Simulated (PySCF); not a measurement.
## Geometry relaxation of BSi₃NH₈

BSi₃NH₈, multiplicity 3, SMILES [SiH3]B[Si]N[SiH3], computed with PBE0-D3(BJ)/def2-SVP geometry optimisation, gas phase (PySCF 2.14.0).

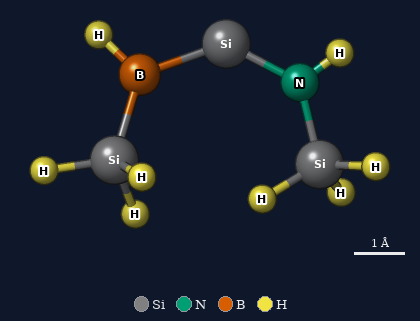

*The structure as given in the input (ball-and-stick view, seen at a tilt).*

Bond lengths as drawn: B–H 1.21 Å, B–Si 1.88 to 1.93 Å, H–N 1.01 Å, H–Si 1.46 to 1.50 Å and N–Si 1.73 Å.

Results in brief:

- outcome: converged
- total energy: −952.032190 hartree
- ⟨S²⟩: 2.004
- dipole moment: 3.23 D
- point group: C1
- hardware: 1 CPU thread, shared host
- wall time: 3.6 min
- peak memory: 0.66 GiB

Input file:
```
{"job": {"xc": "PBE0", "basis": "def2-SVP", "d3": "d3bj", "grid": 2, "kind": "geom", "shake": 0.01}, "charge": 0, "multiplicity": 3}
Si    -1.792302     0.346153     0.515163
N     -0.604749     0.972167     1.600758
Si     1.101914     1.179867     1.434503
B     -1.608014    -0.679882    -1.047630
Si     0.059002    -1.347994    -1.750539
H     -0.969621     1.375700     2.455046
H      1.607271     0.172359     0.508817
H      1.415930     2.545511     0.951489
H      1.671978     1.015595     2.809044
H     -2.652069    -0.943051    -1.591235
H      0.864126    -2.120825    -0.762037
H     -0.052020    -2.250290    -2.890418
H      0.968762    -0.282683    -2.225558
```

The first line tells a small driver script what to run in PySCF; the rest is the geometry in Å.

Launch command:
```bash
OMP_NUM_THREADS=1 python <driver script> task.json out
```

Output:
```
step   0  E = -952.02492679  max force = 0.021043
step   1  E = -952.03001768  max force = 0.004873
step   2  E = -952.03048741  max force = 0.002069
step   3  E = -952.03049240  max force = 0.001353
step   4  E = -952.03080115  max force = 0.000406
step   5  E = -952.03084032  max force = 0.000373
step   6  E = -952.03088127  max force = 0.000349
step   7  E = -952.03123946  max force = 0.001474
step   8  E = -952.03124730  max force = 0.003568
step   9  E = -952.03159496  max force = 0.002246
step  10  E = -952.03179545  max force = 0.002149
step  11  E = -952.03204706  max force = 0.001532
step  12  E = -952.03215434  max force = 0.000981
step  13  E = -952.03217696  max force = 0.000503
step  14  E = -952.03218957  max force = 0.000225
optimisation converged
```

Trajectory as extended XYZ (Å, eV, eV/Å), 15 frames, from step=0 to step=14:
```
13
Properties=species:S:1:pos:R:3:forces:R:3 step=0 energy=-25905.91778
Si   -1.7923    0.3462    0.5152   -0.3845   0.4871   0.7579
N    -0.6048    0.9722    1.6008   -0.7829  -0.3489  -0.3064
Si    1.1019    1.1799    1.4345    0.6110   0.2994   0.5068
B    -1.6080   -0.6799   -1.0476   -0.7207  -0.0642  -0.1640
Si    0.0590   -1.3480   -1.7505    1.0821  -0.2407   0.0166
H    -0.9696    1.3757    2.4550   -0.2477   0.1029   0.1559
H     1.6073    0.1724    0.5088    0.2397  -0.3575  -0.3625
H     1.4159    2.5455    0.9515    0.1552   0.1869  -0.1097
H     1.6720    1.0156    2.8090    0.1223  -0.0010  -0.0993
H    -2.6521   -0.9431   -1.5912   -0.1015   0.0517   0.0404
H     0.8641   -2.1208   -0.7620    0.0712  -0.0556   0.2731
H    -0.0520   -2.2503   -2.8904   -0.2858  -0.4906  -0.6455
H     0.9688   -0.2827   -2.2256    0.2417   0.4304  -0.0633
13
Properties=species:S:1:pos:R:3:forces:R:3 step=1 energy=-25906.05631
Si   -1.8796    0.2757    0.6226    0.1462   0.1571   0.0156
N    -0.6387    1.1029    1.4871   -0.1211   0.0665   0.2506
Si    1.0999    1.3091    1.2972    0.1293  -0.0421  -0.0520
B    -1.6257   -0.8475   -0.8993   -0.2279  -0.0840  -0.1217
Si    0.1218   -1.4704   -1.6315    0.1487   0.0447  -0.0395
H    -1.0048    1.6230    2.2857    0.0122   0.0102  -0.0287
H     1.6086    0.2685    0.3650   -0.0393   0.0000   0.0064
H     1.4383    2.6663    0.7669   -0.0396  -0.0237  -0.0001
H     1.7473    1.1639    2.6361   -0.0172   0.0004  -0.0019
H    -2.6701   -1.1744   -1.4112   -0.0207  -0.0728   0.0018
H     0.9215   -2.2209   -0.6049    0.0074   0.0033  -0.0363
H    -0.0941   -2.3807   -2.8026    0.0344  -0.0132   0.0093
H     0.9882   -0.3340   -2.0991   -0.0124  -0.0464  -0.0035
13
Properties=species:S:1:pos:R:3:forces:R:3 step=2 energy=-25906.06910
Si   -1.8937    0.3197    0.6151   -0.0332   0.0490   0.0239
N    -0.6664    1.1501    1.4982   -0.0663  -0.0227   0.0219
Si    1.0815    1.2041    1.2821    0.1064   0.0638   0.0409
B    -1.6391   -0.8583   -0.8798   -0.0409   0.0051   0.0078
Si    0.1503   -1.3754   -1.6213    0.0124  -0.0571  -0.0465
H    -1.0154    1.7390    2.2549    0.0109  -0.0353  -0.0582
H     1.4835    0.0639    0.4185   -0.0222   0.0382   0.0455
H     1.5089    2.4906    0.6538    0.0001   0.0000  -0.0054
H     1.7323    1.0996    2.6226    0.0026  -0.0018   0.0004
H    -2.6720   -1.2826   -1.3452    0.0256  -0.0007   0.0169
H     1.0300   -2.0072   -0.5823   -0.0041  -0.0394  -0.0447
H    -0.0017   -2.3596   -2.7414    0.0108  -0.0075  -0.0115
H     0.9145   -0.2024   -2.1634   -0.0020   0.0085   0.0090
13
Properties=species:S:1:pos:R:3:forces:R:3 step=3 energy=-25906.06923
Si   -1.8513    0.3329    0.6030    0.0458  -0.0671  -0.0696
N    -0.6547    1.1892    1.5072   -0.0176  -0.0372  -0.0480
Si    1.1042    1.2634    1.3924   -0.0276   0.0335   0.0037
B    -1.6101   -0.8826   -0.8769    0.0485   0.0534   0.0561
Si    0.1241   -1.4406   -1.7336   -0.0462   0.0133   0.0692
H    -1.0433    1.8015    2.2232   -0.0281  -0.0045  -0.0014
H     1.5636    0.0985    0.5979    0.0052  -0.0564  -0.0506
H     1.5456    2.5319    0.7397    0.0203   0.0060  -0.0056
H     1.6763    1.2175    2.7712    0.0016  -0.0012  -0.0034
H    -2.6607   -1.3246   -1.2822   -0.0145   0.0196   0.0181
H     1.0700   -2.0729   -0.7568    0.0143  -0.0113   0.0145
H    -0.1141   -2.4425   -2.8229   -0.0095   0.0095  -0.0016
H     0.8632   -0.2902   -2.3505    0.0078   0.0423   0.0188
13
Properties=species:S:1:pos:R:3:forces:R:3 step=4 energy=-25906.07763
Si   -1.8686    0.3178    0.6116    0.0056   0.0095  -0.0209
N    -0.6579    1.1630    1.5030    0.0025  -0.0083   0.0080
Si    1.0964    1.2525    1.3380    0.0072   0.0049  -0.0063
B    -1.6235   -0.8722   -0.8776    0.0021   0.0003   0.0040
Si    0.1344   -1.4250   -1.6762   -0.0039   0.0079   0.0062
H    -1.0332    1.7559    2.2422   -0.0106   0.0024  -0.0026
H     1.5374    0.1082    0.5003   -0.0042  -0.0094  -0.0080
H     1.5167    2.5384    0.7036    0.0000  -0.0034  -0.0003
H     1.7107    1.1755    2.6972   -0.0011   0.0001  -0.0020
H    -2.6694   -1.2861   -1.3217   -0.0022  -0.0093   0.0138
H     1.0336   -2.0955   -0.6795   -0.0008  -0.0086  -0.0016
H    -0.0708   -2.3907   -2.8043    0.0028   0.0061  -0.0051
H     0.9070   -0.2603   -2.2250    0.0026   0.0078   0.0147
13
Properties=species:S:1:pos:R:3:forces:R:3 step=5 energy=-25906.07870
Si   -1.8746    0.3158    0.6148   -0.0097   0.0192  -0.0069
N    -0.6604    1.1605    1.5014    0.0081  -0.0056   0.0050
Si    1.0931    1.2418    1.3215    0.0034   0.0016  -0.0005
B    -1.6278   -0.8741   -0.8729    0.0031  -0.0037  -0.0044
Si    0.1390   -1.4139   -1.6596   -0.0022   0.0032  -0.0106
H    -1.0313    1.7573    2.2397   -0.0030   0.0017  -0.0020
H     1.5191    0.0914    0.4840   -0.0003   0.0011   0.0064
H     1.5146    2.5226    0.6781   -0.0004  -0.0006  -0.0010
H     1.7191    1.1664    2.6753   -0.0004   0.0012   0.0005
H    -2.6710   -1.2879   -1.3229    0.0010  -0.0155   0.0136
H     1.0281   -2.0989   -0.6636   -0.0039  -0.0096  -0.0021
H    -0.0503   -2.3616   -2.8056    0.0014   0.0073  -0.0063
H     0.9152   -0.2377   -2.1786    0.0028  -0.0002   0.0083
13
Properties=species:S:1:pos:R:3:forces:R:3 step=6 energy=-25906.07981
Si   -1.8768    0.3147    0.6163   -0.0141   0.0154   0.0030
N    -0.6618    1.1648    1.4964    0.0101   0.0041  -0.0032
Si    1.0929    1.2320    1.3191   -0.0056  -0.0032   0.0000
B    -1.6295   -0.8831   -0.8644    0.0036  -0.0023  -0.0099
Si    0.1403   -1.4036   -1.6574    0.0000   0.0000  -0.0125
H    -1.0331    1.7755    2.2229    0.0035  -0.0001   0.0024
H     1.5110    0.0623    0.5044    0.0033   0.0050   0.0118
H     1.5248    2.4973    0.6524   -0.0002  -0.0001  -0.0015
H     1.7154    1.1772    2.6754   -0.0005   0.0025   0.0021
H    -2.6713   -1.3073   -1.3076    0.0025  -0.0180   0.0120
H     1.0314   -2.1018   -0.6722   -0.0067  -0.0089  -0.0031
H    -0.0415   -2.3324   -2.8200   -0.0007   0.0090  -0.0072
H     0.9111   -0.2141   -2.1536    0.0046  -0.0034   0.0060
13
Properties=species:S:1:pos:R:3:forces:R:3 step=7 energy=-25906.08956
Si   -1.8842    0.2982    0.6289   -0.0364  -0.0164   0.0693
N    -0.6687    1.2059    1.4480    0.0171   0.0684  -0.0758
Si    1.0932    1.1669    1.3237   -0.0658  -0.0278   0.0050
B    -1.6295   -0.9649   -0.7935   -0.0068   0.0098  -0.0671
Si    0.1418   -1.3311   -1.6640    0.0228  -0.0021   0.0197
H    -1.0447    1.9285    2.0604    0.0468  -0.0151   0.0418
H     1.4602   -0.1504    0.7412    0.0227   0.0080   0.0176
H     1.6132    2.2729    0.4657    0.0024  -0.0025  -0.0063
H     1.6717    1.3144    2.6920   -0.0008   0.0110   0.0094
H    -2.6581   -1.4769   -1.1682    0.0135  -0.0370   0.0053
H     1.0609   -2.1438   -0.7981   -0.0182  -0.0018  -0.0012
H    -0.0162   -2.0822   -2.9517   -0.0190   0.0225  -0.0098
H     0.8733   -0.0559   -1.9726    0.0217  -0.0170  -0.0078
13
Properties=species:S:1:pos:R:3:forces:R:3 step=8 energy=-25906.08977
Si   -1.8834    0.2656    0.6417   -0.0559  -0.0349   0.1561
N    -0.6704    1.2579    1.3603    0.0238   0.1131  -0.1835
Si    1.0905    1.0969    1.3483   -0.1278  -0.0172   0.0058
B    -1.6073   -1.0807   -0.6979   -0.0531   0.0191  -0.1754
Si    0.1323   -1.2416   -1.6843    0.0720  -0.0112   0.1305
H    -1.0423    2.1030    1.7910    0.0880  -0.0185   0.1032
H     1.3783   -0.3473    1.1382    0.0447  -0.0102  -0.0242
H     1.7294    1.9192    0.2790    0.0089  -0.0029   0.0085
H     1.6122    1.5442    2.6734   -0.0007   0.0129   0.0132
H    -2.6012   -1.7100   -0.9726    0.0320  -0.0606  -0.0042
H     1.0884   -2.2044   -1.0391   -0.0197   0.0060   0.0084
H    -0.0521   -1.7053   -3.0979   -0.0476   0.0350  -0.0030
H     0.8383    0.0841   -1.7282    0.0354  -0.0306  -0.0355
13
Properties=species:S:1:pos:R:3:forces:R:3 step=9 energy=-25906.09923
Si   -1.8927    0.2757    0.6455   -0.0109  -0.0282   0.0755
N    -0.6714    1.2274    1.4059   -0.0160   0.0772  -0.1155
Si    1.0904    1.1350    1.3153   -0.0599  -0.0347   0.0187
B    -1.6277   -1.0194   -0.7493   -0.0361   0.0381  -0.0686
Si    0.1412   -1.2858   -1.6575    0.0376   0.0044   0.0419
H    -1.0409    2.0059    1.9498    0.0572  -0.0237   0.0585
H     1.4325   -0.2520    0.9020    0.0244   0.0033   0.0150
H     1.6562    2.1187    0.3455    0.0021  -0.0040  -0.0084
H     1.6469    1.4279    2.6696   -0.0019   0.0122   0.0070
H    -2.6384   -1.5911   -1.0834    0.0254  -0.0472   0.0034
H     1.0474   -2.2199   -0.9077   -0.0184   0.0015   0.0048
H    -0.0198   -1.8513   -3.0364   -0.0253   0.0198  -0.0090
H     0.8889    0.0104   -1.7875    0.0219  -0.0187  -0.0233
13
Properties=species:S:1:pos:R:3:forces:R:3 step=10 energy=-25906.10469
Si   -1.8989    0.2680    0.6532    0.0096  -0.0302   0.0552
N    -0.6724    1.2338    1.3881   -0.0334   0.0682  -0.1105
Si    1.0884    1.1259    1.3093   -0.0317  -0.0302   0.0247
B    -1.6288   -1.0307   -0.7400   -0.0408   0.0485  -0.0351
Si    0.1412   -1.2690   -1.6529    0.0308   0.0005   0.0254
H    -1.0344    2.0215    1.9235    0.0448  -0.0244   0.0542
H     1.4291   -0.2767    0.9492    0.0164   0.0038   0.0139
H     1.6682    2.0716    0.3105    0.0007  -0.0049  -0.0081
H     1.6358    1.4640    2.6572   -0.0027   0.0103   0.0033
H    -2.6273   -1.6319   -1.0582    0.0257  -0.0407  -0.0017
H     1.0340   -2.2449   -0.9416   -0.0152   0.0008   0.0030
H    -0.0278   -1.7715   -3.0552   -0.0180   0.0121  -0.0070
H     0.9056    0.0212   -1.7314    0.0138  -0.0136  -0.0175
13
Properties=species:S:1:pos:R:3:forces:R:3 step=11 energy=-25906.11154
Si   -1.9117    0.2405    0.6804    0.0244  -0.0269  -0.0162
N    -0.6752    1.2705    1.3038   -0.0354   0.0344  -0.0598
Si    1.0797    1.0884    1.3049    0.0514   0.0159   0.0337
B    -1.6238   -1.0756   -0.6996   -0.0097   0.0422   0.0788
Si    0.1353   -1.2018   -1.6525   -0.0135  -0.0292  -0.0310
H    -1.0093    2.0924    1.8043   -0.0107  -0.0236   0.0266
H     1.3962   -0.3624    1.1895   -0.0071   0.0035  -0.0182
H     1.7366    1.8470    0.2007   -0.0003   0.0016   0.0104
H     1.5802    1.6210    2.6087   -0.0011  -0.0034  -0.0026
H    -2.5545   -1.8075   -0.9368    0.0045   0.0011  -0.0285
H     0.9939   -2.3067   -1.1079   -0.0003  -0.0014  -0.0085
H    -0.0872   -1.4779   -3.1102    0.0113  -0.0133   0.0000
H     0.9526    0.0536   -1.5736   -0.0135  -0.0010   0.0153
13
Properties=species:S:1:pos:R:3:forces:R:3 step=12 energy=-25906.11445
Si   -1.9066    0.2520    0.6729    0.0166  -0.0158  -0.0070
N    -0.6745    1.2618    1.3358   -0.0167   0.0267  -0.0397
Si    1.0840    1.1142    1.3043    0.0267  -0.0129   0.0193
B    -1.6282   -1.0457   -0.7231   -0.0072   0.0236   0.0504
Si    0.1367   -1.2354   -1.6555   -0.0120  -0.0086  -0.0313
H    -1.0164    2.0488    1.8850   -0.0105  -0.0163   0.0150
H     1.4230   -0.3161    1.0665   -0.0050   0.0089   0.0025
H     1.7094    1.9708    0.2546   -0.0032  -0.0035  -0.0070
H     1.5955    1.5514    2.6387   -0.0006   0.0004  -0.0031
H    -2.5822   -1.7359   -0.9919    0.0028  -0.0003  -0.0121
H     0.9955   -2.2956   -1.0292   -0.0009  -0.0043  -0.0030
H    -0.0709   -1.6154   -3.0918    0.0094  -0.0070   0.0025
H     0.9476    0.0267   -1.6545    0.0005   0.0092   0.0135
13
Properties=species:S:1:pos:R:3:forces:R:3 step=13 energy=-25906.11507
Si   -1.9049    0.2480    0.6769    0.0079  -0.0068  -0.0038
N    -0.6748    1.2667    1.3290   -0.0044   0.0205  -0.0258
Si    1.0841    1.1152    1.3021    0.0119  -0.0077   0.0114
B    -1.6268   -1.0509   -0.7166   -0.0042   0.0082   0.0253
Si    0.1358   -1.2344   -1.6553   -0.0062  -0.0008  -0.0140
H    -1.0178    2.0524    1.8792   -0.0059  -0.0129   0.0110
H     1.4192   -0.3185    1.0807    0.0002   0.0036   0.0045
H     1.7127    1.9576    0.2432   -0.0019  -0.0015  -0.0031
H     1.5941    1.5661    2.6323   -0.0011   0.0014  -0.0005
H    -2.5782   -1.7451   -0.9845    0.0012   0.0000  -0.0067
H     0.9866   -2.3136   -1.0506   -0.0006  -0.0021  -0.0015
H    -0.0722   -1.5843   -3.0991    0.0044  -0.0031   0.0019
H     0.9550    0.0222   -1.6254   -0.0013   0.0012   0.0015
13
Properties=species:S:1:pos:R:3:forces:R:3 step=14 energy=-25906.11541
Si   -1.9008    0.2447    0.6791   -0.0056   0.0035   0.0020
N    -0.6734    1.2754    1.3164    0.0116   0.0059  -0.0052
Si    1.0858    1.1172    1.3057   -0.0045  -0.0001  -0.0003
B    -1.6246   -1.0580   -0.7093    0.0027  -0.0096  -0.0027
Si    0.1321   -1.2333   -1.6607   -0.0008  -0.0002   0.0032
H    -1.0187    2.0578    1.8698   -0.0036  -0.0041   0.0043
H     1.4183   -0.3208    1.1099    0.0018   0.0007   0.0005
H     1.7250    1.9401    0.2379   -0.0001  -0.0003  -0.0001
H     1.5855    1.5881    2.6328   -0.0003   0.0005   0.0000
H    -2.5710   -1.7615   -0.9707   -0.0018   0.0042   0.0000
H     0.9805   -2.3254   -1.0759    0.0004   0.0003  -0.0006
H    -0.0824   -1.5622   -3.1083    0.0002   0.0001  -0.0006
H     0.9566    0.0195   -1.6149   -0.0001  -0.0008  -0.0006
```

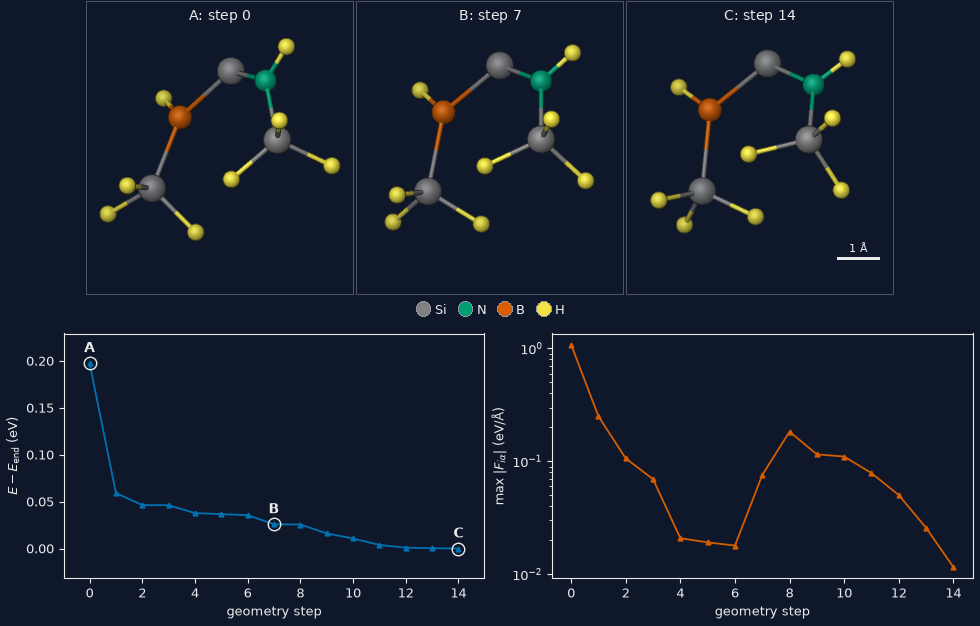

*Frames of the relaxation (ball-and-stick view, seen at a tilt) above the curves, on which the letters mark them (steps are counted from 0).*

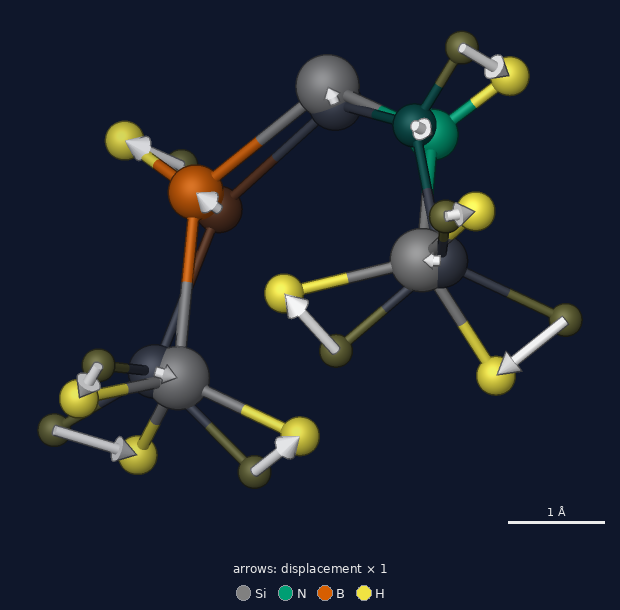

*Start (faint) and end (solid) with the displacements as white arrows, at true length (ball-and-stick view, seen at a tilt). The two geometries are laid on each other by the best rigid fit.*

The largest move after the best rigid fit is that of H12, 0.98 Å. Largest moves by element: H 0.98 Å, B 0.35 Å, N 0.31 Å, Si 0.25 Å. Among the contacts that change: B4–Si5 1.929 → 2.005 Å, Si1–B4 1.879 → 1.924 Å, Si5–H12 1.458 → 1.500 Å, N2–Si3 1.727 → 1.766 Å. Among the angles that change: N2–Si1–B4 130.8° → 124.7°, B4–Si5–H12 115.7° → 110.6°, H11–Si5–H12 103.8° → 107.3°. The energy falls by 0.198 eV in 14 geometry steps. The largest force component goes from 1.1 to 0.012 eV/Å. (Atoms are counted from 1 in the order of the input.)

Hardware: one thread of Arm Neoverse V1. The machine was shared with other jobs.
